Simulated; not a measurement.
# States layer by layer in five layers of 2H-WTe₂

The density of states of five layers of 2H-WTe₂, projected onto the atoms of each layer (PBE-D3(BJ), 18 × 18 k-points in the plane). Symbols along the top name the layers, the dashed line is the valence edge. The brightest or darkest 1 % of values share one colour.

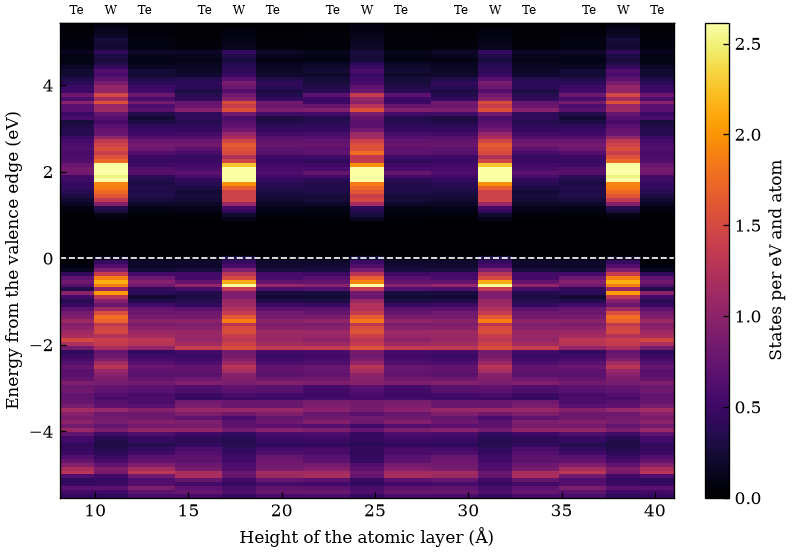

On this mesh of k-points the gap is 0.80 eV, and no layer has states in it. In the top 1 eV of the valence band the W layers at 10.8 and 38.3 Å have the most states per atom (1.23 per eV), in the lowest 1 eV of the conduction band five of the W layers (0.94). Spin–orbit coupling is left out. Whether such a sheet can be made isn't tested here.

Values given without a source come from calculations.

Measured cost: 4.3 min on 4 threads of Arm Neoverse V1, shared host (SCF, bands and DOS, PBE-D3(BJ), Te2W, 15 atoms, k-mesh 18×18×1, cutoff 420 eV).
